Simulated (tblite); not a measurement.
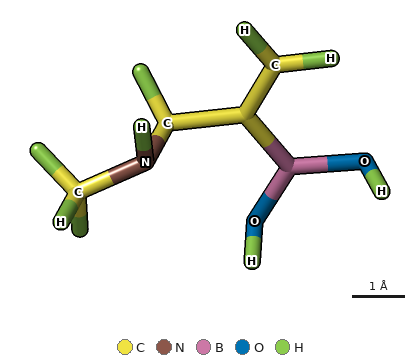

*The structure as given in the input (stick view, seen at a tilt).*

Bond lengths as drawn: B–C 1.57 Å, B–O 1.46 to 1.47 Å, C–C 1.35 to 1.51 Å, C–H 1.08 to 1.12 Å, C–N 1.45 Å, H–N 1.06 Å and H–O 0.99 to 1.01 Å.

**Run report: C4H9BNO2, geometry relaxation**

- system: C4H9BNO2, multiplicity 2
- method: GFN2-xTB geometry optimisation, gas phase (tblite 0.8.0)

It belongs to a series of runs on one base structure; here: H added to N.

**Input file**
```
{"job": {"kind": "relax", "xc": "GFN2-xTB", "basis": "xTB"}, "charge": 0, "multiplicity": 2}
C     -1.282500    -1.736700    -0.065200
C     -0.843200    -0.521500    -0.439200
C      0.635400    -0.306700    -0.662900
N      1.320700    -0.103600     0.596100
C      2.578000     0.586400     0.362300
B     -1.821700     0.699500    -0.575000
O     -3.250200     0.541800    -0.343300
O     -1.287400     2.014900    -0.950500
H     -2.340700    -1.913200     0.128200
H     -0.611100    -2.570600     0.054000
H      1.071900    -1.140000    -1.253000
H      1.544900    -1.056800     1.001900
H      3.107500     0.740600     1.327000
H      3.238300    -0.003500    -0.326400
H      2.378400     1.596000    -0.089000
H     -3.374200     0.729900     0.637400
H     -1.071200     2.455600    -0.093100
```

The first line tells a small driver script what to run in tblite; the rest is the geometry in Å.

Hardware: 1 CPU thread, shared host.

Launch command:
```bash
OMP_NUM_THREADS=1 python <driver script> task.json out
```

**Log**
```
step      E/eV     max force
  0    -689.32855    2.754
  1    -689.70768    1.636
  2    -689.88482    1.055
  3    -689.92375    0.822
  4    -689.98699    0.657
  5    -690.02155    0.625
  6    -690.11937    0.808
  7    -690.18985    0.892
  8    -690.27268    0.832
  9    -690.35661    0.665
 10    -690.45064    0.918
 11    -690.52746    1.398
 12    -690.45089    2.968
 13    -690.64132    0.874
 14    -690.69496    0.684
 15    -690.81553    1.612
 16    -690.91398    1.123
 17    -691.10210    1.097
 18    -691.14967    1.153
 19    -691.13290    1.571
 20    -691.22594    0.526
 21    -691.25306    0.352
 22    -691.32413    0.779
 23    -691.34670    0.402
 24    -691.37285    0.345
 25    -691.39697    0.376
 26    -691.42521    0.429
 27    -691.44323    0.378
 28    -691.45915    0.361
 29    -691.47766    0.374
 30    -691.50142    0.431
 31    -691.53964    0.523
 32    -691.57021    0.467
 33    -691.60843    0.599
 34    -691.63516    0.560
 35    -691.65879    0.746
 36    -691.68882    0.506
 37    -691.72421    0.372
 38    -691.74658    0.393
 39    -691.77857    0.445
 40    -691.81407    0.590
 41    -691.86452    0.571
 42    -691.91296    1.087
 43    -691.95665    0.855
 44    -691.99102    0.641
 45    -692.04576    0.751
 46    -692.09126    0.493
 47    -692.12362    0.359
 48    -692.14323    0.354
 49    -692.16205    0.463
 50    -692.18117    0.432
 51    -692.19652    0.398
 52    -692.20967    0.260
 53    -692.22185    0.287
 54    -692.23587    0.388
 55    -692.24567    0.296
 56    -692.25138    0.250
 57    -692.25531    0.180
 58    -692.25809    0.147
 59    -692.26147    0.117
 60    -692.26504    0.163
 61    -692.26869    0.156
 62    -692.27308    0.180
 63    -692.27846    0.214
 64    -692.28549    0.246
 65    -692.29270    0.253
 66    -692.29807    0.151
 67    -692.30100    0.097
 68    -692.30299    0.094
 69    -692.30484    0.120
 70    -692.30754    0.157
 71    -692.31111    0.167
 72    -692.31496    0.137
 73    -692.31862    0.131
 74    -692.32255    0.142
 75    -692.32734    0.148
 76    -692.33302    0.153
 77    -692.33816    0.194
 78    -692.34194    0.265
 79    -692.34489    0.202
 80    -692.34827    0.174
 81    -692.35218    0.095
 82    -692.35364    0.109
 83    -692.35547    0.118
 84    -692.35712    0.124
 85    -692.35939    0.102
 86    -692.36106    0.101
 87    -692.36228    0.101
 88    -692.36351    0.094
 89    -692.36538    0.099
 90    -692.36795    0.123
 91    -692.37013    0.093
 92    -692.37151    0.121
 93    -692.37233    0.083
 94    -692.37318    0.076
 95    -692.37436    0.080
 96    -692.37617    0.106
 97    -692.37794    0.103
 98    -692.37934    0.082
 99    -692.38036    0.065
100    -692.38152    0.077
101    -692.38306    0.089
102    -692.38425    0.077
103    -692.38482    0.044
104    -692.38509    0.031
105    -692.38521    0.031
106    -692.38539    0.027
107    -692.38566    0.031
108    -692.38589    0.025
109    -692.38605    0.029
110    -692.38617    0.033
111    -692.38634    0.031
112    -692.38658    0.034
113    -692.38684    0.044
114    -692.38704    0.037
115    -692.38722    0.044
116    -692.38746    0.045
117    -692.38776    0.036
118    -692.38803    0.045
119    -692.38818    0.034
120    -692.38827    0.025
121    -692.38836    0.028
122    -692.38850    0.042
123    -692.38873    0.061
124    -692.38905    0.074
125    -692.38944    0.044
126    -692.38973    0.031
127    -692.38990    0.030
128    -692.39005    0.032
129    -692.39021    0.037
130    -692.39046    0.036
131    -692.39082    0.039
132    -692.39115    0.038
133    -692.39134    0.047
134    -692.39154    0.036
135    -692.39167    0.036
136    -692.39179    0.023
137    -692.39189    0.025
138    -692.39199    0.025
139    -692.39206    0.020
140    -692.39212    0.014
141    -692.39215    0.012
142    -692.39217    0.009
```

**Trajectory as extended XYZ (Å, eV, eV/Å), 6 of the 143 frames kept, from step=0 to step=142**
```
17
Properties=species:S:1:pos:R:3:forces:R:3 step=0 energy=-689.32855
C    -1.2825   -1.7367   -0.0652   -0.2640   0.4040  -0.1820
C    -0.8432   -0.5215   -0.4392    0.6460   0.0450  -0.1860
C     0.6354   -0.3067   -0.6629   -0.9020  -1.9590   1.3870
N     1.3207   -0.1036    0.5961    0.1480  -0.3920  -0.4950
C     2.5780    0.5864    0.3623    0.6570   0.3850  -0.0870
B    -1.8217    0.6995   -0.5750   -0.8790   1.5460  -0.4100
O    -3.2502    0.5418   -0.3433    1.9610   0.6540   1.8190
O    -1.2874    2.0149   -0.9505   -0.6710  -1.4960   2.0580
H    -2.3407   -1.9132    0.1282    0.4050   0.0600  -0.1190
H    -0.6111   -2.5706    0.0540   -0.0270  -0.0840   0.0130
H     1.0719   -1.1400   -1.2530    0.0210   0.8840  -0.3120
H     1.5449   -1.0568    1.0019   -0.4180   1.2090  -0.3120
H     3.1075    0.7406    1.3270   -0.3010  -0.1260  -0.5580
H     3.2383   -0.0035   -0.3264   -0.2140   0.5550   0.3440
H     2.3784    1.5960   -0.0890    0.1300  -0.9870   0.3600
H    -3.3742    0.7299    0.6374   -0.0990  -0.3590  -1.9650
H    -1.0712    2.4556   -0.0931   -0.1930  -0.3390  -1.3540
17
Properties=species:S:1:pos:R:3:forces:R:3 step=28 energy=-691.45915
C    -1.3934   -1.9812   -0.1887   -0.0260  -0.0820  -0.1840
C    -0.7456   -0.7982   -0.2369   -0.0440  -0.0400   0.1490
C     0.6798   -0.6824   -0.5101   -0.2910  -0.0480  -0.0290
N     1.4846   -0.1863    0.4781   -0.1820  -0.1500   0.0740
C     2.6690    0.5827    0.2499   -0.0460   0.0330   0.1070
B    -1.5632    0.5399   -0.0775   -0.1240   0.0070  -0.0890
O    -2.9025    0.4778    0.1729   -0.0780   0.0910   0.0070
O    -0.9925    1.7418   -0.3979    0.0170   0.1380   0.1040
H    -2.4576   -2.0287   -0.0293    0.0440   0.1110   0.0260
H    -0.9046   -2.9344   -0.3270    0.1070   0.1440  -0.1010
H     1.0505   -0.6269   -1.5167    0.1180  -0.2750  -0.0100
H     1.0950   -0.2302    1.4081    0.0020   0.2750  -0.1390
H     3.1336    0.7407    1.2158    0.3590   0.0090   0.0340
H     3.3318    0.0209   -0.4163    0.0450   0.1720   0.0690
H     2.4639    1.5683   -0.1866   -0.0560  -0.0630  -0.1060
H    -3.3510    1.3214    0.0637   -0.0910  -0.1560   0.0940
H    -1.6050    2.4868   -0.3923    0.2450  -0.1640  -0.0050
17
Properties=species:S:1:pos:R:3:forces:R:3 step=57 energy=-692.25531
C    -1.4193   -1.9882   -0.5776    0.1070  -0.0090   0.0110
C    -0.7299   -0.8643   -0.1743   -0.0670   0.0340  -0.0880
C     0.6655   -0.8331   -0.1000    0.0370  -0.0570  -0.0420
N     1.3499    0.1643    0.5318    0.0540   0.0640   0.1030
C     2.6515    0.6329    0.1215   -0.0420  -0.0020  -0.0050
B    -1.5533    0.4628    0.0360   -0.0070  -0.0010   0.0310
O    -2.8942    0.4108    0.2129   -0.1240   0.0210   0.0180
O    -0.8915    1.6587   -0.0468    0.0960   0.1220   0.0910
H    -2.4905   -1.9632   -0.6278    0.0170  -0.0470  -0.0560
H    -0.9166   -2.9051   -0.8372   -0.0120   0.0320   0.0480
H     1.2738   -1.6542   -0.4554   -0.0590  -0.0170  -0.0070
H     0.7473    0.8980    0.8743   -0.0090   0.0240  -0.0130
H     3.3076    0.7150    0.9954   -0.0090  -0.0510  -0.0810
H     3.0860   -0.0580   -0.6004    0.0360   0.0190   0.0830
H     2.5729    1.6255   -0.3359    0.0820  -0.0880  -0.0650
H    -3.3583    1.2495    0.2666    0.0330  -0.0780  -0.0030
H    -1.4079    2.4608    0.0262   -0.1350   0.0340  -0.0240
17
Properties=species:S:1:pos:R:3:forces:R:3 step=85 energy=-692.35939
C    -1.3404   -1.9217   -0.6190   -0.0330   0.0310   0.0180
C    -0.7485   -0.7523   -0.1763    0.0060  -0.0200  -0.0340
C     0.6420   -0.7068   -0.0614    0.0180  -0.0370  -0.0530
N     1.3814    0.3277    0.4319   -0.0520  -0.0350  -0.0050
C     2.7694    0.4914    0.0888    0.0390   0.0200  -0.0240
B    -1.6681    0.4990    0.0855   -0.0250  -0.0070   0.0300
O    -3.0162    0.3330    0.1124    0.0510  -0.0250  -0.0560
O    -1.1074    1.7415    0.2399    0.0910   0.0450  -0.0010
H    -2.4049   -1.9921   -0.7333    0.0330   0.0260   0.0090
H    -0.7503   -2.7864   -0.8706   -0.0110  -0.0030   0.0320
H     1.2183   -1.5833   -0.3280   -0.0020  -0.0040  -0.0100
H     0.8530    1.1695    0.6147    0.0130   0.0140  -0.0340
H     3.3567    0.7550    0.9727   -0.0580  -0.0150   0.0440
H     3.1589   -0.4420   -0.3218   -0.0440   0.0610   0.0690
H     2.9186    1.2819   -0.6549   -0.0230  -0.0150  -0.0480
H    -3.5494    1.1226    0.2144    0.0100  -0.0110   0.0280
H    -1.7203    2.4751    0.3145   -0.0110  -0.0250   0.0360
17
Properties=species:S:1:pos:R:3:forces:R:3 step=114 energy=-692.38704
C    -1.3598   -1.9296   -0.6166   -0.0080   0.0060  -0.0150
C    -0.7451   -0.7506   -0.2381    0.0000   0.0020   0.0100
C     0.6475   -0.7013   -0.1529   -0.0170   0.0090   0.0190
N     1.3609    0.3665    0.2976    0.0020  -0.0170   0.0290
C     2.7763    0.4989    0.1092   -0.0040  -0.0110  -0.0180
B    -1.6531    0.4969    0.0709    0.0030  -0.0010   0.0100
O    -3.0017    0.3483    0.0228   -0.0050   0.0240  -0.0100
O    -1.0917    1.7146    0.3764    0.0080   0.0060  -0.0090
H    -2.4272   -1.9837   -0.6949   -0.0110  -0.0100  -0.0040
H    -0.7911   -2.8143   -0.8460    0.0020   0.0120   0.0090
H     1.2284   -1.5837   -0.3834    0.0140   0.0020  -0.0140
H     0.8255    1.2131    0.4241   -0.0020   0.0110   0.0050
H     3.2270    0.9663    0.9885   -0.0170   0.0080  -0.0260
H     3.2147   -0.4895   -0.0228    0.0120   0.0000   0.0080
H     3.0251    1.1060   -0.7707    0.0030  -0.0010   0.0070
H    -3.5292    1.1274    0.2076    0.0100  -0.0350  -0.0040
H    -1.7136    2.4268    0.5379    0.0100  -0.0060   0.0030
17
Properties=species:S:1:pos:R:3:forces:R:3 step=142 energy=-692.39217
C    -1.3580   -1.9177   -0.6449    0.0020   0.0040  -0.0080
C    -0.7424   -0.7522   -0.2296    0.0000  -0.0010   0.0020
C     0.6488   -0.7119   -0.1228    0.0020  -0.0040   0.0030
N     1.3637    0.3367    0.3752    0.0010   0.0030   0.0010
C     2.7633    0.4985    0.0939   -0.0010   0.0000  -0.0030
B    -1.6461    0.4980    0.0817   -0.0020   0.0000   0.0020
O    -2.9929    0.3619   -0.0135   -0.0020   0.0010   0.0020
O    -1.0810    1.7030    0.4253   -0.0010   0.0040   0.0010
H    -2.4239   -1.9644   -0.7495    0.0030  -0.0010   0.0030
H    -0.7882   -2.8009   -0.8766   -0.0030  -0.0020   0.0000
H     1.2323   -1.5858   -0.3802   -0.0040   0.0020   0.0020
H     0.8250    1.1823    0.5048    0.0040  -0.0050  -0.0070
H     3.2171    1.1264    0.8611    0.0010   0.0000   0.0050
H     3.2479   -0.4776    0.1074    0.0030  -0.0020   0.0020
H     2.9491    0.9596   -0.8853   -0.0050   0.0040  -0.0030
H    -3.5236    1.1366    0.1770    0.0000  -0.0010  -0.0030
H    -1.6979    2.4195    0.5854    0.0020  -0.0020   0.0010
```

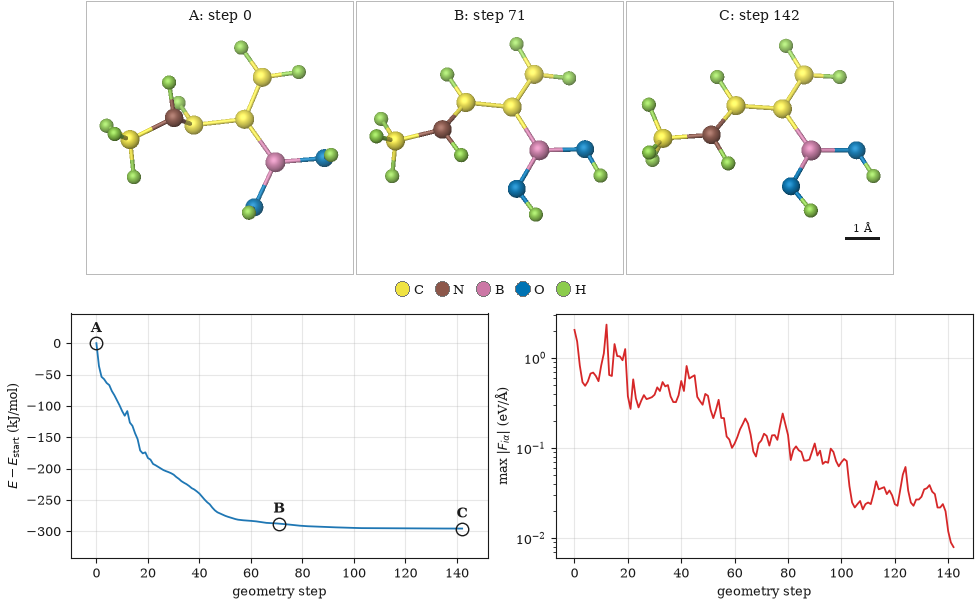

*Frames of the relaxation (ball-and-stick view, seen at a tilt) above the curves, on which the letters mark them (steps are counted from 0).*

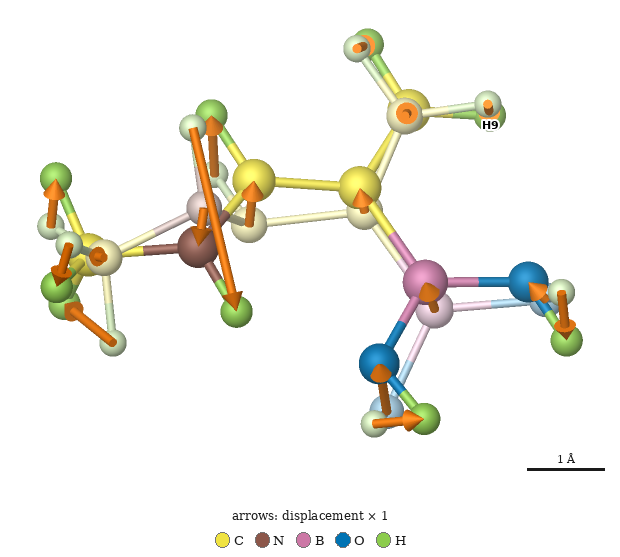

*Start (faint) and end (solid) with the displacements as orange arrows, at true length (ball-and-stick view, seen at a tilt). The two geometries are laid on each other by the best rigid fit.*

The atom that moves furthest after the best rigid fit is H12 (2.45 Å). By element the largest moves are H 2.45 Å, O 1.26 Å, C 0.74 Å, B 0.63 Å, N 0.51 Å. Distances before and after: C2–C3 1.511 → 1.396 Å, B6–O7 1.456 → 1.357 Å, B6–O8 1.469 → 1.375 Å, C3–N4 1.448 → 1.363 Å. Among the angles that change: C2–C3–N4 110.8° → 124.9°, B6–O7–H16 104.8° → 117.0°, C3–N4–C5 109.6° → 121.7°. After 142 geometry steps the energy has fallen by 295.6 kJ/mol. The largest force component goes from 2.1 to 0.008 eV/Å. (Atoms are counted from 1 in the order of the input.)

**Results in brief**

```csv
quantity,value
outcome,converged
total energy,−692.3922 eV
wall time,0.9 s
peak memory,0.18 GiB
```

Hardware: one thread of Arm Neoverse V1. The machine was shared with other jobs.
